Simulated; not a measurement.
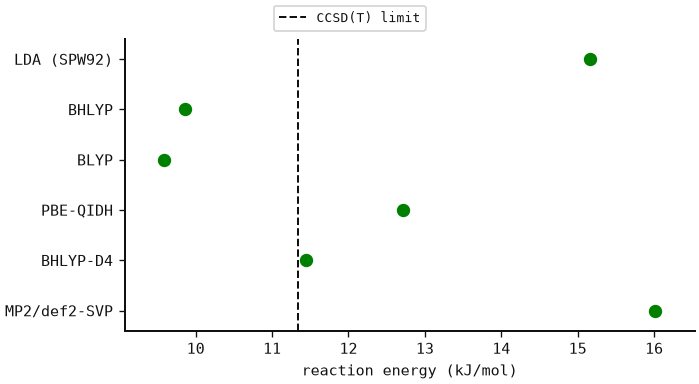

Electronic reaction energy of CH₇FSi₂ (C[SiH2][SiH2]F) + Si₂H₃OCl₂F (O[SiH2][Si](F)(Cl)Cl) → CH₆F₂Si₂ (C[SiH](F)[SiH2]F) + Si₂H₄OCl₂ (O[SiH2][SiH](Cl)Cl) (SMILES in brackets) at several levels (functionals in def2-TZVPP unless a basis is named), isolated molecules at PBE0-D4 triple-zeta geometries, minima by their frequencies, no zero-point or thermal terms. The line is frozen-core CCSD(T) at the basis limit (MP2 extrapolated from triple and quadruple zeta, plus CCSD(T) less MP2 in a smaller set). PBE-QIDH holds a correlation term that converges slowly with the basis, so part of the distance to the limit is basis error. No dispersion term is added to BHLYP, BLYP and PBE-QIDH. The distance of MP2/def2-SVP to the limit includes basis error.

> What do zero-point energy and temperature add?

Zero-point change 1.7 kJ/mol; at 298.15 K and 1 bar the CCSD(T) limit plus thermal terms gives an enthalpy of reaction of 12.4 and a free energy of 12.1 kJ/mol (harmonic PBE0-D4 modes, ideal gas).

> Which level comes closest to the line (CCSD(T) limit), and which misses most?

Closest BHLYP-D4 (11.4 kJ/mol), against 11.3 kJ/mol; farthest MP2/def2-SVP (16.0 kJ/mol).

Caveats: one conformer of each flexible molecule.
